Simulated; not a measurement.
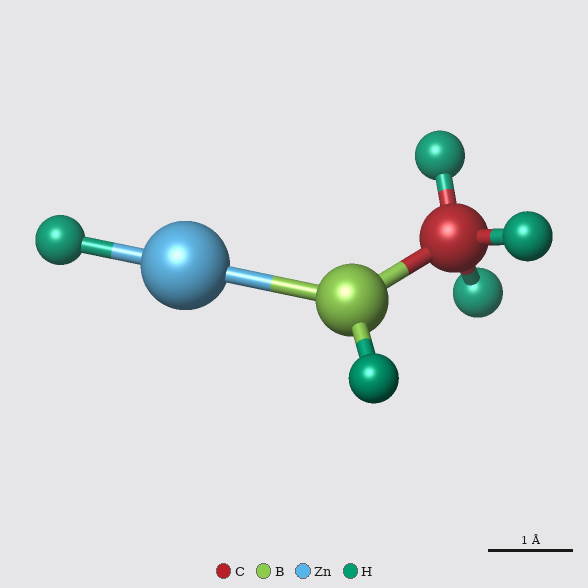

The picture shows the input geometry.

The calculation was set up as follows.

```yaml
crystal:
  periodic: [false, false, false]
  atoms:
    - {symbol: C, position_ang: [-0.319134, 0.915950, -0.700914]}
    - {symbol: B, position_ang: [0.300173, 0.173148, 0.518148]}
    - {symbol: Zn, position_ang: [0.163252, -1.875861, 0.893480]}
    - {symbol: H, position_ang: [-1.124372, 0.414131, -1.238833]}
    - {symbol: H, position_ang: [-0.589029, 1.958953, -0.510260]}
    - {symbol: H, position_ang: [0.536317, 0.967085, -1.401224]}
    - {symbol: H, position_ang: [0.969171, 0.854188, 1.254414]}
    - {symbol: H, position_ang: [0.063633, -3.407584, 1.185189]}
basis:
  gaussian: {orbitals: "6-31G*"}
hamiltonian: {xc: {name: BLYP}, dispersion: d4}
md: {timestep: 1 fs, n_steps: 30, ensemble: nvt_langevin, temperature: 700, initial_velocities: maxwell_boltzmann, friction: 0.01, seed: 451}
```

Command:

```sh
dft run in.yaml --threads 2 --pin off --events-out ev --progress --plain --max-ram 4352MiB
```

Output (its end):

```
mean field -50204.59355217 eV, -1844.9847831466 hartree, gradient 1.1e-5 eV, S^2 0.000000; 1 other end points of the search recorded, 0 dependent functions left out
the calculation of the forces begins
reference -50204.59387632 eV, -1844.9847950589 hartree; 23, 23 occupied and 53, 53 virtual orbitals, 918 factors
md step    30: t =    30.00 fs  T =   475.7 K  F+E_penalty+E_count = -50204.84778395 eV  E_kin = 0.491863 eV  (29 SCF iters, 5 dispersion substeps)
Total energy: -50204.84810810 eV, -1844.9941379044 hartree
Atom 0 at    -0.315864     1.183839    -0.379033 Å, force     0.201496     2.975089    -0.028069 eV/Å
Atom 1 at     0.022144     0.102097     0.594437 Å, force     0.597520    -1.011603     0.861645 eV/Å
Atom 2 at     0.078644    -1.865852     0.767890 Å, force    -0.297990     0.230213    -0.107848 eV/Å
Atom 3 at    -1.320743     1.246768    -0.817361 Å, force     0.082592     0.017746    -0.284163 eV/Å
Atom 4 at     0.080346     2.235095    -0.050693 Å, force    -1.142057    -1.151131    -0.163719 eV/Å
Atom 5 at     0.443448     1.046075    -1.160257 Å, force     0.109904    -0.573561    -0.746276 eV/Å
Atom 6 at     0.907791     0.439565     1.332535 Å, force     0.347305     0.065430     0.412160 eV/Å
Atom 7 at     0.722964    -3.236705     0.887687 Å, force     0.101230    -0.552184     0.056270 eV/Å
Dipole moment:    -0.121985     0.252415    -0.110023 e Å
```

The run converged.

Run time: the calculation behind this (8 atoms in its input) needed 40 s of wall time on 2 threads of Arm Neoverse V1. The host was shared with other jobs. The program was a development build.
